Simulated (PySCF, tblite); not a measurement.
**C4H15NOSi3: geometry, infrared bands and NMR shifts**

Wanted: the infrared bands and NMR shifts of C4H15NOSi3 (`C=C[SiH2]N([SiH3])[Si@@H](C)OC`), by calculation.

Computed with tblite 0.8.0 and PySCF 2.14.0, with density-fitted response routines of our own, on a single molecule in the gas phase. Atoms are numbered from 0 throughout.

## Step 1: The starting structure

24 atoms, charge 0, multiplicity 1; geometry from: force field or distance geometry start.

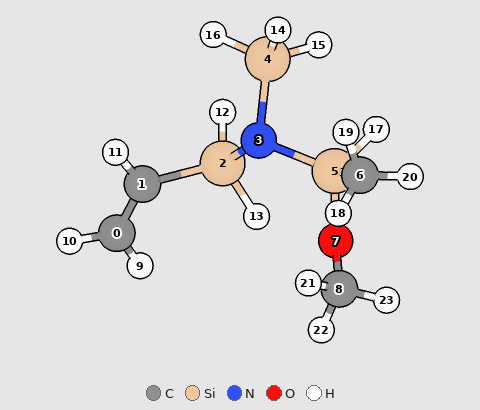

The starting geometry (carbon grey, silicon light orange, nitrogen blue, oxygen red, hydrogen white), atoms numbered.

## Step 2: Relaxing the molecule with GFN2-xTB

What the job is given:

```
{"job": {"kind": "relax", "xc": "GFN2-xTB", "basis": "xTB"}, "charge": 0, "multiplicity": 1}
C      3.643600     1.356600     0.076300
C      2.938200     0.270800     0.352600
Si     1.592900    -0.368000    -0.735400
N      0.142700    -0.823900     0.222000
Si     0.114700    -2.628600     0.215000
Si    -1.397100    -0.298400    -0.561400
C     -2.786900    -0.121600     0.639500
O     -1.087100     1.165100    -1.401700
C     -1.654100     2.275300    -0.812200
H      3.487700     1.974100    -0.781300
H      4.406400     1.646500     0.779700
H      3.147900    -0.317000     1.274000
H      2.115900    -1.555400    -1.398500
H      1.189600     0.678600    -1.717700
H     -0.723000    -3.182900     1.280600
H     -0.361400    -3.117600    -1.104600
H      1.498100    -3.105500     0.330900
H     -1.779400    -1.348800    -1.533500
H     -2.687200     0.798900     1.238600
H     -2.762500    -0.986300     1.365000
H     -3.751500    -0.192900     0.099400
H     -1.512600     2.280800     0.289700
H     -1.070300     3.168500    -1.176000
H     -2.716300     2.451500    -1.100000
```

Run with:

```console
$ OMP_NUM_THREADS=1 python probes_run.py task.json out
```

One launch serves the whole session: the jobs run in the order shown.

Standard output:

```text
step      E/eV     max force
  0    -773.13340    2.396
  1    -773.45149    1.480
  2    -773.57764    0.957
  3    -773.66053    0.867
  4    -773.72772    0.561
  5    -773.77197    0.618
  6    -773.82783    0.775
  7    -773.89481    0.594
  8    -773.93648    0.434
  9    -773.96958    0.386
 10    -773.99530    0.404
 11    -774.02126    0.378
 12    -774.04887    0.410
 13    -774.07235    0.310
 14    -774.08819    0.354
 15    -774.10154    0.351
 16    -774.11659    0.295
 17    -774.13047    0.218
 18    -774.14112    0.253
 19    -774.15027    0.252
 20    -774.15979    0.256
 21    -774.17042    0.233
 22    -774.18108    0.168
 23    -774.19005    0.179
 24    -774.19737    0.172
 25    -774.20373    0.188
 26    -774.20982    0.172
 27    -774.21628    0.175
 28    -774.22339    0.206
 29    -774.23096    0.203
 30    -774.23818    0.194
 31    -774.24427    0.161
 32    -774.25023    0.236
 33    -774.25779    0.245
 34    -774.26635    0.235
 35    -774.27342    0.195
 36    -774.27810    0.117
 37    -774.28173    0.150
 38    -774.28591    0.149
 39    -774.29083    0.160
 40    -774.29505    0.132
 41    -774.29807    0.127
 42    -774.30073    0.129
 43    -774.30390    0.149
 44    -774.30717    0.195
 45    -774.31018    0.135
 46    -774.31253    0.095
 47    -774.31512    0.108
 48    -774.31722    0.138
 49    -774.32067    0.164
 50    -774.32324    0.152
 51    -774.32559    0.108
 52    -774.32782    0.103
 53    -774.33065    0.119
 54    -774.33357    0.133
 55    -774.33579    0.111
 56    -774.33710    0.069
 57    -774.33815    0.081
 58    -774.33925    0.084
 59    -774.34066    0.087
 60    -774.34160    0.072
 61    -774.34239    0.069
 62    -774.34310    0.052
 63    -774.34390    0.063
 64    -774.34472    0.063
 65    -774.34551    0.065
 66    -774.34625    0.056
 67    -774.34709    0.068
 68    -774.34823    0.073
 69    -774.34960    0.095
 70    -774.35092    0.108
 71    -774.35205    0.078
 72    -774.35311    0.084
 73    -774.35435    0.086
 74    -774.35574    0.085
 75    -774.35725    0.099
 76    -774.35860    0.089
 77    -774.36030    0.104
 78    -774.36258    0.130
 79    -774.36511    0.129
 80    -774.36669    0.129
 81    -774.36831    0.108
 82    -774.36948    0.095
 83    -774.37251    0.098
 84    -774.37470    0.110
 85    -774.37694    0.091
 86    -774.37873    0.094
 87    -774.38061    0.129
 88    -774.38265    0.121
 89    -774.38406    0.162
 90    -774.38706    0.105
 91    -774.38912    0.063
 92    -774.39033    0.057
 93    -774.39118    0.076
 94    -774.39203    0.069
 95    -774.39286    0.070
 96    -774.39356    0.072
 97    -774.39441    0.050
 98    -774.39509    0.047
 99    -774.39572    0.049
100    -774.39629    0.048
101    -774.39689    0.051
102    -774.39727    0.041
103    -774.39761    0.037
104    -774.39793    0.037
105    -774.39832    0.036
106    -774.39869    0.044
107    -774.39914    0.046
108    -774.39960    0.039
109    -774.40003    0.040
110    -774.40030    0.036
111    -774.40057    0.045
112    -774.40083    0.035
113    -774.40129    0.035
114    -774.40167    0.043
115    -774.40218    0.052
116    -774.40265    0.046
117    -774.40314    0.044
118    -774.40356    0.044
119    -774.40400    0.045
120    -774.40459    0.064
121    -774.40537    0.081
122    -774.40628    0.080
123    -774.40723    0.078
124    -774.40804    0.078
125    -774.40913    0.075
126    -774.41043    0.064
127    -774.41174    0.082
128    -774.41308    0.079
129    -774.41432    0.093
130    -774.41538    0.075
131    -774.41647    0.134
132    -774.41768    0.114
133    -774.41940    0.077
134    -774.42040    0.072
135    -774.42147    0.070
136    -774.42243    0.075
137    -774.42350    0.073
138    -774.42454    0.081
139    -774.42529    0.082
140    -774.42593    0.050
141    -774.42636    0.042
142    -774.42684    0.044
143    -774.42710    0.039
144    -774.42739    0.029
145    -774.42762    0.035
146    -774.42794    0.040
147    -774.42836    0.046
148    -774.42891    0.048
149    -774.42948    0.049
150    -774.43001    0.049
151    -774.43041    0.053
152    -774.43083    0.050
153    -774.43121    0.042
154    -774.43170    0.042
155    -774.43195    0.045
156    -774.43254    0.043
157    -774.43310    0.041
158    -774.43359    0.034
159    -774.43391    0.050
160    -774.43411    0.054
161    -774.43440    0.035
162    -774.43480    0.033
163    -774.43527    0.050
164    -774.43589    0.055
165    -774.43667    0.060
166    -774.43743    0.063
167    -774.43846    0.056
168    -774.43948    0.062
169    -774.44046    0.059
170    -774.44106    0.060
171    -774.44137    0.038
172    -774.44149    0.049
173    -774.44177    0.047
174    -774.44205    0.034
175    -774.44247    0.034
176    -774.44274    0.031
177    -774.44288    0.047
178    -774.44307    0.037
179    -774.44324    0.026
180    -774.44336    0.019
181    -774.44353    0.020
182    -774.44368    0.021
183    -774.44385    0.023
184    -774.44399    0.025
185    -774.44414    0.022
186    -774.44429    0.021
187    -774.44445    0.028
188    -774.44461    0.028
189    -774.44476    0.025
190    -774.44493    0.026
191    -774.44512    0.026
192    -774.44530    0.026
193    -774.44546    0.028
194    -774.44562    0.030
195    -774.44577    0.035
196    -774.44594    0.034
197    -774.44613    0.028
198    -774.44638    0.032
199    -774.44670    0.036
200    -774.44705    0.041
201    -774.44745    0.047
202    -774.44797    0.058
203    -774.44858    0.062
204    -774.44928    0.057
205    -774.44992    0.049
206    -774.45048    0.043
207    -774.45092    0.043
208    -774.45136    0.045
209    -774.45176    0.039
210    -774.45217    0.042
211    -774.45255    0.046
212    -774.45283    0.045
213    -774.45313    0.047
214    -774.45340    0.038
215    -774.45380    0.028
216    -774.45400    0.028
217    -774.45424    0.027
218    -774.45439    0.025
219    -774.45455    0.027
220    -774.45473    0.027
221    -774.45487    0.027
222    -774.45498    0.021
223    -774.45507    0.021
224    -774.45517    0.017
225    -774.45522    0.015
226    -774.45528    0.014
227    -774.45534    0.017
228    -774.45543    0.021
229    -774.45554    0.019
230    -774.45567    0.020
231    -774.45579    0.021
232    -774.45594    0.035
233    -774.45614    0.041
234    -774.45637    0.036
235    -774.45656    0.025
236    -774.45670    0.028
237    -774.45682    0.024
238    -774.45695    0.022
239    -774.45709    0.018
240    -774.45715    0.018
241    -774.45721    0.020
242    -774.45727    0.020
243    -774.45734    0.013
244    -774.45738    0.011
245    -774.45742    0.012
246    -774.45746    0.013
247    -774.45750    0.016
248    -774.45754    0.013
249    -774.45756    0.010
```

Wall time 5.6 s (1 thread of Arm Neoverse N1, shared host).

The steps of the relaxation: (not every step is listed)

| step | energy from step 0 (eV) | largest force (eV/Å) |
| --- | --- | --- |
| 0 | 0.0000 | 2.3957 |
| 1 | -0.3181 | 1.4796 |
| 2 | -0.4442 | 0.9572 |
| 3 | -0.5271 | 0.8672 |
| 4 | -0.5943 | 0.5609 |
| 5 | -0.6386 | 0.6178 |
| 6 | -0.6944 | 0.7746 |
| 7 | -0.7614 | 0.5939 |
| 8 | -0.8031 | 0.4344 |
| 31 | -1.1109 | 0.1615 |
| 54 | -1.2002 | 0.1334 |
| 77 | -1.2269 | 0.1041 |
| 100 | -1.2629 | 0.0478 |
| 123 | -1.2738 | 0.0779 |
| 146 | -1.2945 | 0.0397 |
| 169 | -1.3071 | 0.0586 |
| 192 | -1.3119 | 0.0263 |
| 215 | -1.3204 | 0.0278 |
| 238 | -1.3235 | 0.0222 |
| 244 | -1.3240 | 0.0106 |
| 245 | -1.3240 | 0.0121 |
| 246 | -1.3241 | 0.0133 |
| 247 | -1.3241 | 0.0164 |
| 248 | -1.3241 | 0.0127 |
| 249 | -1.3242 | 0.0097 |

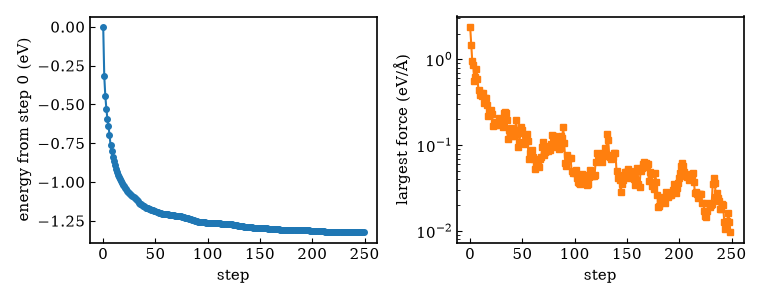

Energy and largest force along the relaxation.

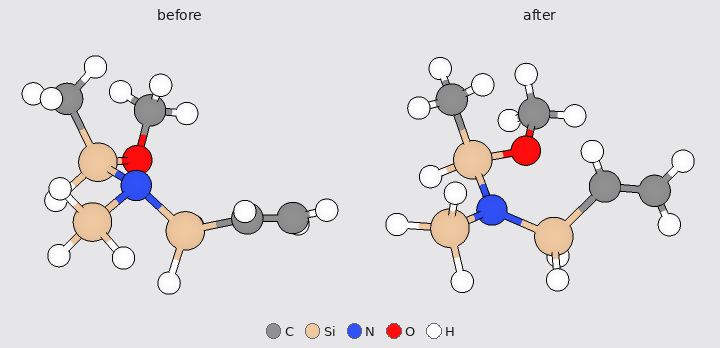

The geometry before (left) and after (right).

Distances of close pairs at the start and the end, largest changes first:

| bond | before (Å) | after (Å) | change (Å) |
| --- | --- | --- | --- |
| Si5–O7 | 1.716 | 1.627 | -0.089 |
| N3–Si5 | 1.806 | 1.730 | -0.076 |
| N3–Si4 | 1.805 | 1.733 | -0.072 |
| Si5–C6 | 1.845 | 1.899 | +0.054 |
| Si2–N3 | 1.797 | 1.752 | -0.045 |
| C6–H19 | 1.129 | 1.085 | -0.044 |
| C1–Si2 | 1.844 | 1.883 | +0.039 |
| C8–H22 | 1.127 | 1.091 | -0.037 |

The end geometry stands in the next job.

## Step 3: Vibrational analysis with GFN2-xTB

What the job is given:

```
{"job": {"kind": "ir", "xc": "GFN2-xTB", "basis": "xTB"}, "charge": 0, "multiplicity": 1}
C      3.062782     1.651501     0.234749
C      2.112574     0.739246     0.356155
Si     1.662101    -0.523409    -0.966551
N      0.132224    -1.281842    -0.576059
Si    -0.043131    -2.938362    -0.099090
Si    -1.285500    -0.290743    -0.570090
C     -2.237888    -0.363365     1.070940
O     -0.628300     1.170974    -0.849334
C     -1.298577     2.388864    -0.920340
H      3.665453     1.719879    -0.656474
H      3.289764     2.370973     1.008367
H      1.534327     0.720021     1.272682
H      2.649855    -1.610764    -0.977133
H      1.575133     0.079480    -2.298946
H     -0.049936    -3.051230     1.365232
H     -1.322963    -3.417763    -0.622819
H      1.070584    -3.693248    -0.664678
H     -2.182642    -0.663660    -1.676892
H     -1.618765    -0.042686     1.905462
H     -2.569250    -1.374958     1.280668
H     -3.118859     0.273137     1.050130
H     -1.879933     2.572255    -0.013447
H     -0.553365     3.176797    -1.034901
H     -1.977423     2.408668    -1.776610
```

Standard output:

```text
mode    cm-1     km/mol
  1       6.1      0.00
  2      30.7      0.06
  3      52.3      0.60
  4      67.7      0.24
  5      78.6      1.40
  6      82.5      0.90
  7      93.3      0.87
  8     107.3      0.30
  9     124.1      0.91
 10     145.4      2.53
 11     188.9      1.07
 12     197.6      2.92
 13     217.6      2.33
 14     274.1     17.80
 15     297.9     19.24
 16     309.0      6.29
 17     406.7      7.31
 18     501.8     15.34
 19     555.5     42.11
 20     574.1     37.64
 21     580.7     86.51
 22     601.2     21.01
 23     666.4    106.30
 24     682.0     65.49
 25     707.8     23.65
 26     714.2     27.54
 27     747.2    371.44
 28     766.5    127.03
 29     782.7    115.71
 30     783.9     34.17
 31     797.8    453.55
 32     807.7    294.93
 33     829.1     58.32
 34     832.5    309.43
 35     915.8     12.42
 36     982.0    632.26
 37    1006.7     21.56
 38    1014.4    537.96
 39    1028.7     71.85
 40    1135.4      2.05
 41    1138.8     60.50
 42    1161.5    129.04
 43    1266.0      3.90
 44    1373.4     26.71
 45    1415.7      0.32
 46    1423.1      0.70
 47    1483.5      2.52
 48    1485.9      0.66
 49    1491.0      2.74
 50    1494.8      0.50
 51    1673.4     19.76
 52    2172.5    197.57
 53    2193.5    402.90
 54    2196.5    347.01
 55    2235.8    257.51
 56    2243.6    407.06
 57    2278.6    356.06
 58    2942.0     39.53
 59    2956.2     47.14
 60    2989.4     24.65
 61    3022.2     41.44
 62    3024.8     30.27
 63    3028.5     32.67
 64    3055.5     21.36
 65    3062.0     55.26
 66    3099.4     48.52
```

Wall time 3 s (1 thread of Arm Neoverse N1, shared host).

The strongest bands and the atoms that carry them (share of the mass-weighted mode):

| cm⁻¹ | km/mol | atoms |
| --- | --- | --- |
| 747 | 371.4 | H12 28 %, Si2 23 %, H13 19 % |
| 798 | 453.6 | H15 23 %, H12 18 %, H13 17 %, H14 16 % |
| 982 | 632.3 | N3 74 %, Si5 11 % |
| 1014 | 538.0 | N3 71 % |
| 2194 | 402.9 | H14 93 % |
| 2196 | 347.0 | H12 85 % |
| 2244 | 407.1 | H15 92 % |
| 2279 | 356.1 | H16 95 % |

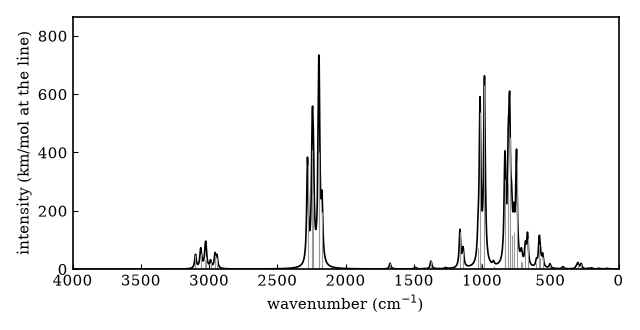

The infrared spectrum from these modes, unscaled. Lines are broadened to a width of 14 cm⁻¹ (Lorentzian).

[end of part 1 of 2]
